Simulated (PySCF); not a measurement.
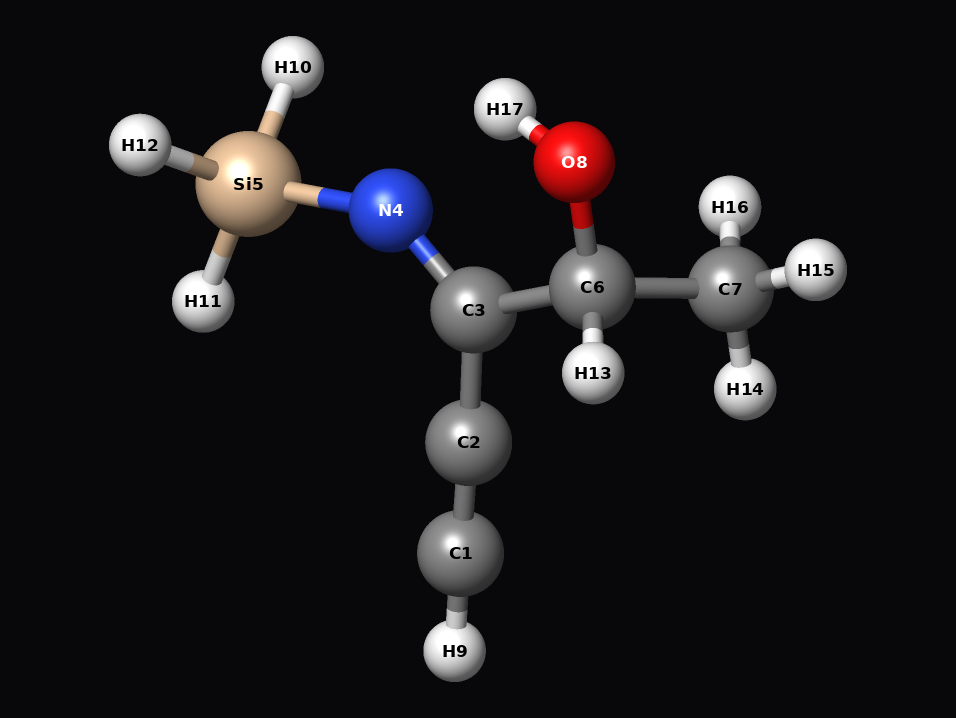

Every bond is drawn as one stick. The computed structure is the end point of a GFN2-xTB optimisation. No frequency run is at hand to confirm it as a minimum. Computed with PBE0/pcSseg-1 (PySCF 2.14.0).

List the Mayer bond orders of C1–C2, C2–C3, C3–N4, C3–C6, N4–Si5, C6–C7, C6–O8 (bonds between heavy atoms, one of each equivalent set).

```json
{"bond": "C1–C2", "Mayer order": "2.37", "length (Å)": "1.202"}
{"bond": "C2–C3", "Mayer order": "0.94", "length (Å)": "1.421"}
{"bond": "C3–N4", "Mayer order": "1.84", "length (Å)": "1.261"}
{"bond": "C3–C6", "Mayer order": "0.97", "length (Å)": "1.517"}
{"bond": "N4–Si5", "Mayer order": "0.96", "length (Å)": "1.717"}
{"bond": "C6–C7", "Mayer order": "0.99", "length (Å)": "1.538"}
{"bond": "C6–O8", "Mayer order": "1.00", "length (Å)": "1.398"}
```

The geometry is semi-empirical. Around Si such bond lengths and angles can be off by a tenth of an ångström or more and by several degrees, and values that hang on the shape move with them.

Time and hardware: the PBE0/pcSseg-1 NMR shielding run behind this (17 atoms in its input) took 71 s of wall time on one thread of Arm Neoverse N1, with a peak memory of 0.85 GiB. The host was shared, so the time is rough.
